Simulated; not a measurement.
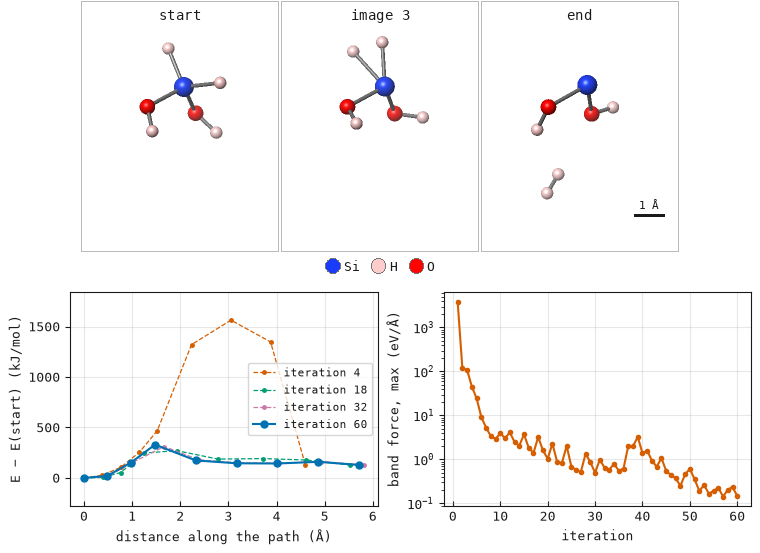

NEB run on SiH4O2. Images are numbered from 0 (start) to 8 (end). The plot follows the band through its iterations. The picture is a ball-and-stick view, seen from a free direction.

Level of theory: RKS B3LYP-D4/def2-SVP. Set-up: 7 movable images; climbing image; force threshold 0.05 eV/Å; iteration limit 60; optimiser L-BFGS; starting path through a guess of the saddle point.

Judge this run.

The result isn't final. The band hadn't converged when the run stopped after 60 iterations. The largest component of the band force went from 3900 to 0.15 eV/Å. The barrier read from it is provisional, though the highest image hardly moved in the last two iterations. The first iteration put the highest image at 41383.7 kJ/mol. The highest point, image 3, lies 329.9 kJ/mol above the start and 201.6 kJ/mol above the end; the end is at +128.3 kJ/mol relative to the start.

Cost: 11 min on 1 thread of Arm Neoverse V1, with other jobs on the host, peak memory 0.12 GiB.
